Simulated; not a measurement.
# Match the bands to the compounds

BiSI and BiTeI in single layers of one structure, both calculated with the PBE functional. They differ in one element alone, S and Te, which stand in one column of the periodic table. Each panel has its zero at its own valence-band top.

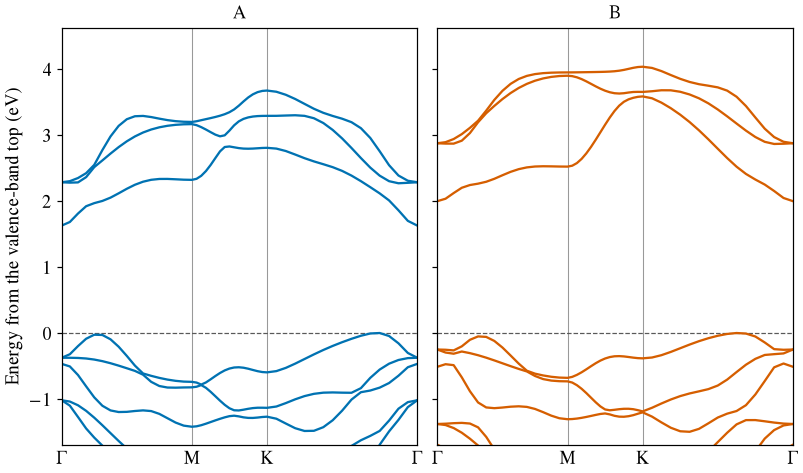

**Which panel shows which compound? The gap falls down the column in these runs.**

A is BiTeI and B is BiSI.

| compound | a (Å) | gap on the path (eV) | kind | valence top | conduction bottom |
| --- | --- | --- | --- | --- | --- |
| BiSI | 4.13 | 2.00 | indirect | between Γ and K (about 37 % of the way from Γ) | Γ |
| BiTeI | 4.34 | 1.63 | indirect | between Γ and K (about 25 % of the way from Γ) | Γ |

Both gaps are indirect on this path. Spin–orbit coupling is left out, which matters most for the heaviest of them.

Run times and hardware (SCF, bands and DOS, PBE-D3(BJ), 3 atoms, k-mesh 12×12×1, cutoff 420 eV), on shared hosts:

| formula | hardware | wall time |
| --- | --- | --- |
| BiSI | 4 threads of AMD EPYC 9R45 (Zen 5) | 5.5 s |
| BiTeI | 2 threads of Intel Xeon Platinum 8488C (Sapphire Rapids) | 15 s |
